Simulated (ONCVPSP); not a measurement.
Run report: Ho, pseudopotential generation

Holmium (Ho, Z = 67), core [Kr] 4d10 5s2, reference valence 4f10 5p6 5d1 6s2, valence charge 19. Computed at this level: ONCV potential, PBEsol, non-relativistic, made with ONCVPSP 4.0.1.

**Key numbers**

- outcome: generated, with a ghost state
- cutoffs needed: 129 Ha and 141 Ha (the cutoffs at which the residual kinetic energy of the hardest occupied pseudo-wave falls to 1 and 0.1 mHa per electron)
- ghost test: GHOST(-) flagged for s at -424.4 eV, s at -24.1 eV; GHOST(+) flagged for p at -17.7 eV, d at 231.2 eV
- configuration tests: 1 of 4 tests not solved
- rms error of d²Exc/dni dnj: 7.15 mHa without and 4.97 mHa with the model core
- largest excitation error among the tests solved: -501 meV (all-electron minus pseudo) for 4f11 5p6 5d0 6s0
- range over which the phases arctan(r R′/R) at the test radius agree within 0.05 rad (a looser test near the poles than one of phase shifts): p: over the whole range computed; d: over the whole range computed; f: over the whole range computed; s: not judged, the stored energies step over a narrow level
- hardware: 1 CPU thread, shared host
- wall time: 7.7 s

**Notes**

The potential has a bound ghost state, so it can't be used as it stands. An excitation error of 501 meV in its own tests makes this a poorly transferable potential. The scattering phases part by more than π/2 and stay apart in s from about 4.3 Ha: a level there is either far displaced or one that only the pseudo-atom has. Warnings of the program, in the generation or the tests: psatom: WARNING lschvkbb convergence error n,l,iter= 1 0 42.

**Input file**
```
# ATOM AND REFERENCE CONFIGURATION
# atsym  z   nc   nv     iexc    psfile
  Ho 67.00   10    4  -116133      upf
#
#   n    l    f
    1    0    2.00
    2    0    2.00
    2    1    6.00
    3    0    2.00
    3    1    6.00
    3    2   10.00
    4    0    2.00
    4    1    6.00
    4    2   10.00
    5    0    2.00
    4    3   10.00
    5    1    6.00
    5    2    1.00
    6    0    2.00
#
# PSEUDOPOTENTIAL AND OPTIMIZATION
# lmax
    3
#
#   l,   rc,      ep,       ncon, nbas, qcut
    0    3.20    0.00    4    8    2.00
    1    1.45    0.00    5    9    6.70
    2    2.30    0.00    3    6    4.80
    3    1.00    0.00    4    9   17.50
#
# LOCAL POTENTIAL
# lloc, lpopt,  rc(5),   dvloc0
    4    5    0.75    6.00
#
# VANDERBILT-KLEINMAN-BYLANDER PROJECTORs
# l, nproj, debl
    0    2    3.40
    1    2    2.20
    2    2    0.70
    3    2    1.60
#
# MODEL CORE CHARGE
# icmod, fcfact, rcfact
    3    4.25    1.10
#
# LOG DERIVATIVE ANALYSIS
# epsh1, epsh2, depsh
   -3.00    5.00    0.02
#
# OUTPUT GRID
# rlmax, drl
    6.00    0.01
#
# TEST CONFIGURATIONS
# ncnf
    4
# nvcnf
#   n    l    f
    4
    4    3   11.00
    5    1    6.00
    5    2    0.00
    6    0    2.00
#
    4
    4    3   11.00
    5    1    6.00
    5    2    0.00
    6    0    1.00
#
    4
    4    3   11.00
    5    1    6.00
    5    2    0.00
    6    0    0.00
#
    4
    4    3   10.00
    5    1    6.00
    5    2    1.00
    6    0    1.00
#
```

The log's header says scalar-relativistic, as this program prints it for non-relativistic runs too.

Launched with:
```bash
oncvpspnr.x < Ho.dat > Ho.out
```

**Output (extracts)**
```
ONCVPSP  (Optimized Norm-Conservinng Vanderbilt PSeudopotential)
scalar-relativistic version 4.0.1

#   n    l    f        energy (Ha)
    1    0    2.00    -1.9032104E+03
    2    0    2.00    -3.0614595E+02
    2    1    6.00    -2.9202301E+02
    3    0    2.00    -6.8145145E+01
    3    1    6.00    -6.1772678E+01
    3    2   10.00    -4.9887481E+01
    4    0    2.00    -1.3310353E+01
    4    1    6.00    -1.0767560E+01
    4    2   10.00    -6.2012388E+00
    5    0    2.00    -1.7184213E+00
    4    3   10.00    -5.2510573E-01
    5    1    6.00    -1.0330112E+00
    5    2    1.00    -1.1210289E-01
    6    0    2.00    -1.4445256E-01

Reference configufation results
  iterations    32
  all-electron total energy (Ha)   -1.20647411D+04

Begin loop to  construct optimized pseudo wave functions
and semi-local pseudopoentials for all angular momenta

   Wellstate for l =  0  n =  9
     eigenvalue =   3.2555
     asymptotic potential =   3.7555
     half-point radius =  4.9810

Calculating optimized projector #   1

 for l=   0

    Fraction of norm inside rc  0.278227
    Optimizing pswf for qcut=   2.00 a_B^-1,  ecut=   2.00 Ha
    Residual kinetic energy error=  3.63D-04 Ha

    Energy error per electron        Cutoff
         Ha          eV             Ha
         0.01000     0.27211        0.98
         0.00100     0.02721        1.68
         0.00010     0.00272        3.50
         0.00001     0.00027       10.98

Calculating optimized projector #   2

 for l=   0

    Fraction of norm inside rc  0.213799
    Optimizing pswf for qcut=   2.00 a_B^-1,  ecut=   2.00 Ha
    Residual kinetic energy error=  5.32D-01 Ha

    Energy error per electron        Cutoff
         Ha          eV             Ha
         0.01000     0.27211       18.61
         0.00100     0.02721       22.81
         0.00010     0.00272       27.79
         0.00001     0.00027       37.68

   Wellstate for l =  1  n =  7
     eigenvalue =   1.1670
     asymptotic potential =   1.6670
     half-point radius =  4.5215

Calculating optimized projector #   1

 for l=   1

    Fraction of norm inside rc  0.487596
    Optimizing pswf for qcut=   6.69 a_B^-1,  ecut=  22.35 Ha
    Residual kinetic energy error=  6.20D-04 Ha

    Energy error per electron        Cutoff
         Ha          eV             Ha
         0.01000     0.27211       15.74
         0.00100     0.02721       21.19
         0.00010     0.00272       52.61
         0.00001     0.00027      106.85

Calculating optimized projector #   2

 for l=   1

    Fraction of norm inside rc  0.064213
    Optimizing pswf for qcut=   6.69 a_B^-1,  ecut=  22.35 Ha
    Residual kinetic energy error=  4.85D-04 Ha

    Energy error per electron        Cutoff
         Ha          eV             Ha
         0.01000     0.27211       12.76
         0.00100     0.02721       19.75
         0.00010     0.00272      104.16
         0.00001     0.00027      156.47

   Wellstate for l =  2  n =  6
     eigenvalue =   0.5879
     asymptotic potential =   1.0879
     half-point radius =  4.6495

Calculating optimized projector #   1

 for l=   2

    Fraction of norm inside rc  0.473860
    Optimizing pswf for qcut=   4.80 a_B^-1,  ecut=  11.52 Ha
    Residual kinetic energy error=  3.28D-05 Ha

    Energy error per electron        Cutoff
         Ha          eV             Ha
         0.01000     0.27211        6.58
         0.00100     0.02721        8.74
         0.00010     0.00272       10.85
         0.00001     0.00027       17.75

Calculating optimized projector #   2

 for l=   2

    Fraction of norm inside rc  0.213730
    Optimizing pswf for qcut=   4.80 a_B^-1,  ecut=  11.52 Ha
    Residual kinetic energy error=  5.98D-05 Ha

    Energy error per electron        Cutoff
         Ha          eV             Ha
         0.01000     0.27211        7.09
         0.00100     0.02721        9.31
         0.00010     0.00272       11.24
         0.00001     0.00027       16.10

   Wellstate for l =  3  n =  5
     eigenvalue =   1.0749
     asymptotic potential =   1.5749
     half-point radius =  3.2551

Calculating optimized projector #   1

 for l=   3

    Fraction of norm inside rc  0.786333
    Optimizing pswf for qcut=  17.50 a_B^-1,  ecut= 153.09 Ha
    Residual kinetic energy error=  8.13D-06 Ha

    Energy error per electron        Cutoff
         Ha          eV             Ha
         0.01000     0.27211      114.14
         0.00100     0.02721      129.29
         0.00010     0.00272      140.75
         0.00001     0.00027      152.02

Calculating optimized projector #   2

 for l=   3

    Fraction of norm inside rc  0.049193
    Optimizing pswf for qcut=  17.50 a_B^-1,  ecut= 153.09 Ha
    Residual kinetic energy error=  2.13D-06 Ha

    Energy error per electron        Cutoff
         Ha          eV             Ha
         0.01000     0.27211       98.69
         0.00100     0.02721      118.88
         0.00010     0.00272      134.12
         0.00001     0.00027      145.86

Construct Vanderbilt / Kleinmman-Bylander projectors

B matrix Hermiticity error, ll=   0
   1   2    2.4233E-08

  Orthonormal projector coefficients  1.7721E+01  1.4415E+00

B matrix Hermiticity error, ll=   1
   1   2    1.0959E-09

  Orthonormal projector coefficients  1.6984E+01  2.5616E+00

B matrix Hermiticity error, ll=   2
   1   2    1.0044E-08

  Orthonormal projector coefficients  1.0565E+01  1.0891E+00

B matrix Hermiticity error, ll=   3
   1   2   -1.7223E-08

  Orthonormal projector coefficients -2.2167E+01 -6.9450E+00

Model core correction analysis
  based on d2Exc/dn_idn_j

d2excae - all-electron derivatives

   -2.162434D-02   -7.982196D-03   -2.746727D-03   -7.735369D-04
   -7.982055D-03   -2.293225D-02   -1.319171D-02   -2.406281D-03
   -2.746649D-03   -1.319144D-02   -1.853176D-02   -1.407322D-02
   -7.735059D-04   -2.405996D-03   -1.406811D-02   -2.566186D-02

d2excps - pseudofunction derivatives with no core correction

   -4.932901D-02   -1.098272D-02   -3.306169D-03   -2.963259D-04
   -1.098256D-02   -2.748787D-02   -1.501692D-02   -2.716157D-03
   -3.306094D-03   -1.501672D-02   -1.973723D-02   -1.486160D-02
   -2.962933D-04   -2.715944D-03   -1.485653D-02   -2.582486D-02

rms 2nd derivative error    7.145664E-03

rmatch, rhocmatch    0.9006   12.2797

Teter function model core charge with specified parameters

d2excps - pseudofunction derivatives with core correction

   -4.046677D-02   -1.023484D-02   -3.174388D-03   -2.938008D-04
   -1.023460D-02   -2.732216D-02   -1.501699D-02   -2.718068D-03
   -3.174298D-03   -1.501679D-02   -1.974949D-02   -1.486258D-02
   -2.937679D-04   -2.717855D-03   -1.485751D-02   -2.582493D-02

rms 2nd derivative error    4.968003E-03

Pseudoatom total energy -136.637749

Diagnostic tests using Vanderbilt-Kleinman-Bylander pseudopotentials
  1 or more projectors used as specified by nproj input data

   l    rcore       rmatch      e in        delta e   norm test  slope test

   0   3.2012339   3.2984303  -0.1444526   0.0000000   1.0000000   1.0000001
   0   3.2012339   3.2984303   3.2555474  -0.0000005   0.9999999   0.9999999

   1   1.4533960   1.4975242  -1.0330112   0.0000000   1.0000000   1.0000000
   1   1.4533960   1.4975242   1.1669888  -0.0000000   1.0000000   1.0000000

   2   2.3037135   2.3736592  -0.1121029  -0.0000093   0.9999883   0.9998817
   2   2.3037135   2.3736592   0.5878971  -0.0000044   0.9999849   0.9999849

   3   1.0030190   1.0334728  -0.5251057  -0.0000017   0.9999996   0.9999986
   3   1.0030190   1.0334728   1.0748943   0.0000000   1.0000000   1.0000000

 Testing for bound ghosts
   n   l    E NL Schr. Eq   E Basis Diag.   E Cutoff

       0                      -15.596895     25.38  WARNING - GHOST(-)
       0                       -0.886253     25.38  WARNING - GHOST(-)
   1   0       -0.144453       -0.142728     25.38

   2   1       -1.033011       -1.031412    186.58

   3   2       -0.112112       -0.107516     34.57

   4   3       -0.525107       -0.520905    490.74

 Testing for highly-localized positive-energy ghosts
       l    <radius>/rc     E Basis Diag.   E Cutoff

       1        0.261542       -0.649208    186.58  WARNING - GHOST(+)

       2        0.821909        8.495005     34.57  WARNING - GHOST(+)

Test configuration 0

   n   l     f        eae           eps        diff
   1   0  2.0000-1903.21043692
   2   0  2.0000 -306.14594795
   2   1  6.0000 -292.02300965
   3   0  2.0000  -68.14514531
   3   1  6.0000  -61.77267831
   3   2 10.0000  -49.88748121
   4   0  2.0000  -13.31035333
   4   1  6.0000  -10.76756029
   4   2 10.0000   -6.20123882
   5   0  2.0000   -1.71842135
   4   3 10.0000   -0.52510573   -0.52510739   -1.66D-06
   5   1  6.0000   -1.03301120   -1.03301120    0.00D+00
   5   2  1.0000   -0.11210289   -0.11211223   -9.34D-06
   6   0  2.0000   -0.14445256   -0.14445256    0.00D+00

    Total energies and differences
      AE_ref= -1.20647411D+04  AE_tst= -1.20647411D+04  dif=  0.00D+00
      PS_ref= -1.36637749D+02  PS_tst= -1.36637749D+02  dif= -7.11D-13
      PSP excitation error=  7.11D-13

Test configuration 1

psatom: WARNING lschvkbb convergence error n,l,iter=   1   0  42
ea(ii),et,emin,emax -1.354369E-01 -1.489806E-01 -1.489806E-01 -1.489806E-01
run_config: WARNING for fully non-local PS atom, stg. 1
 WARNING no output for configuration 2

Test configuration 2

   n   l     f        eae           eps        diff
   1   0  2.0000-1903.16398262
   2   0  2.0000 -306.07640281
   2   1  6.0000 -291.95827984
   3   0  2.0000  -68.04368559
   3   1  6.0000  -61.67264051
   3   2 10.0000  -49.79131594
   4   0  2.0000  -13.23529821
   4   1  6.0000  -10.69557224
   4   2 10.0000   -6.13661923
   5   0  2.0000   -1.80936741
   4   3 11.0000   -0.49587408   -0.47281015    2.31D-02
   5   1  6.0000   -1.14512610   -1.13921969    5.91D-03
   6   0  1.0000   -0.30535751   -0.30954634   -4.19D-03

    Total energies and differences
      AE_ref= -1.20647411D+04  AE_tst= -1.20648300D+04  dif= -8.89D-02
      PS_ref= -1.36637749D+02  PS_tst= -1.36713417D+02  dif= -7.57D-02
      PSP excitation error= -1.33D-02

Test configuration 3

   n   l     f        eae           eps        diff
   1   0  2.0000-1903.43515234
   2   0  2.0000 -306.34632346
   2   1  6.0000 -292.22838677
   3   0  2.0000  -68.31233995
   3   1  6.0000  -61.94135259
   3   2 10.0000  -50.06017743
   4   0  2.0000  -13.50461006
   4   1  6.0000  -10.96494626
   4   2 10.0000   -6.40611490
   5   0  2.0000   -2.07928818
   4   3 11.0000   -0.76523787   -0.73719233    2.80D-02
   5   1  6.0000   -1.41278910   -1.40566837    7.12D-03

    Total energies and differences
      AE_ref= -1.20647411D+04  AE_tst= -1.20644312D+04  dif=  3.10D-01
      PS_ref= -1.36637749D+02  PS_tst= -1.36309495D+02  dif=  3.28D-01
      PSP excitation error= -1.84D-02

Test configuration 4

   n   l     f        eae           eps        diff
   1   0  2.0000-1903.44216391
   2   0  2.0000 -306.37679998
   2   1  6.0000 -292.25393409
   3   0  2.0000  -68.37581035
   3   1  6.0000  -62.00335711
   3   2 10.0000  -50.11815134
   4   0  2.0000  -13.54106336
   4   1  6.0000  -10.99826318
   4   2 10.0000   -6.43190310
   5   0  2.0000   -1.94872208
   4   3 10.0000   -0.75560860   -0.75106904    4.54D-03
   5   1  6.0000   -1.26296173   -1.26083154    2.13D-03
   5   2  1.0000   -0.32782116   -0.32701002    8.11D-04
   6   0  1.0000   -0.32825271   -0.32835713   -1.04D-04

    Total energies and differences
      AE_ref= -1.20647411D+04  AE_tst= -1.20645063D+04  dif=  2.35D-01
      PS_ref= -1.36637749D+02  PS_tst= -1.36402908D+02  dif=  2.35D-01
      PSP excitation error= -5.57D-05
```

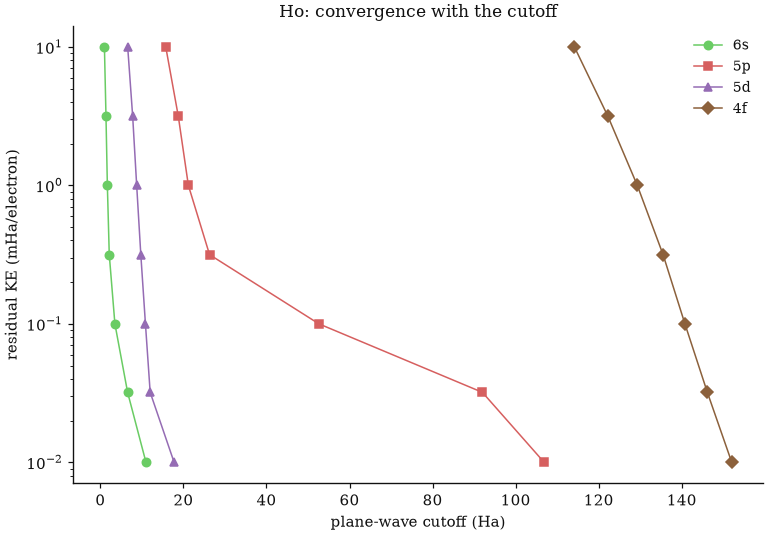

*Residual kinetic energy of the pseudo-waves (the first of each channel, and further valence shells) beyond the plane-wave cutoff, as the generator prints it.*

- Hardest wave at 1 mHa per electron: 4f, with rc = 1.00 bohr and qcut = 17.5 1/bohr. The optimisation minimises, but can't always remove, the kinetic energy above qcut²/2 = 153.1 Ha, and a larger rc would as a rule soften the wave at some cost in transferability.
- Cutoffs for 1 mHa per electron: 4f: 129 Ha; 5p: 21 Ha; 5d: 8.7 Ha; 6s: 1.7 Ha.
- Cutoffs for the occupied states: 129 Ha for 1 mHa and 141 Ha for 0.1 mHa per electron. The first is set by 4f. The potential isn't sound: its ghost test gives GHOST(-) flagged for s at -424.4 eV, s at -24.1 eV; GHOST(+) flagged for p at -17.7 eV, d at 231.2 eV.

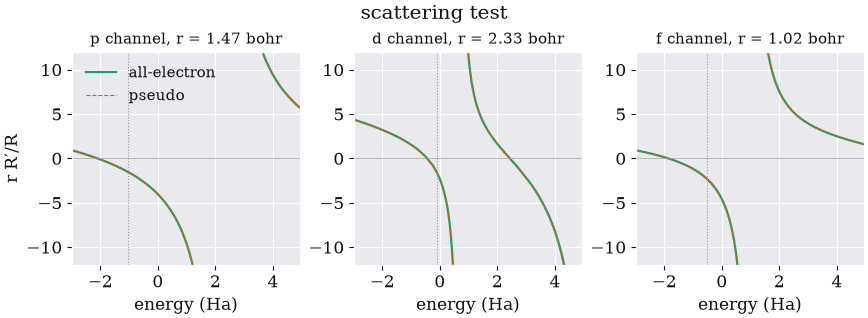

*Logarithmic derivatives r R′/R at the test radius against energy, all-electron atom (solid) and pseudo-atom (dashed). Here R(r) is the radial function. The dotted line marks the reference energy of the channel. Not drawn: s: not judged, the stored energies step over a narrow level.*

- Poles, where the radial function vanishes at the test radius: p: all-electron at 2.3 Ha, pseudo at 2.3 Ha; d: all-electron at 0.7 Ha, pseudo at 0.7 Ha; f: all-electron at 1.0 Ha, pseudo at 1.0 Ha.
- Zeros of the logarithmic derivative: p: all-electron -2.1 Ha, pseudo -2.1 Ha; d: all-electron -0.4 and 2.4 Ha, pseudo -0.4 and 2.4 Ha; f: all-electron -1.9 Ha, pseudo -1.9 Ha.

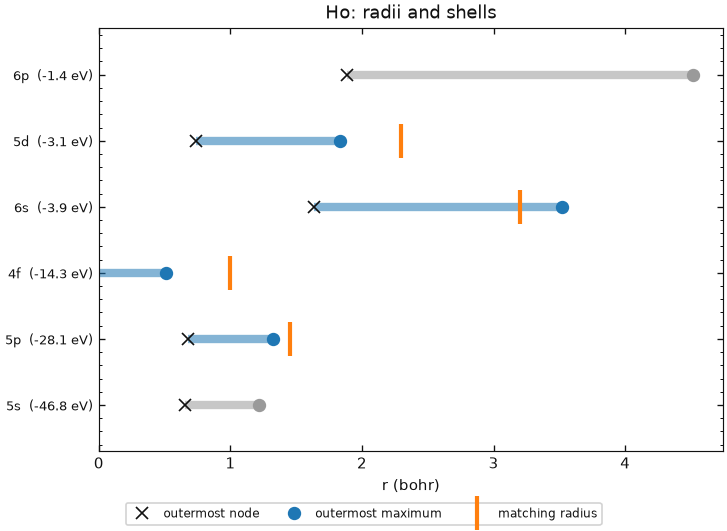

*Outer shells of the all-electron reference atom: each bar runs from the outermost node (or the nucleus) to the outermost maximum of u(r); the tick is the radius chosen for the pseudo-wave. Shells without a tick have no pseudo-wave of their own. Levels, nodes and maxima are from ld1.x, non-relativistic.*

- Radii against the shells: 5p: 1.45 bohr, outside the maximum; 4f: 1.00 bohr, outside the maximum; 6s: 3.20 bohr, between node and maximum; 5d: 2.30 bohr, outside the maximum.
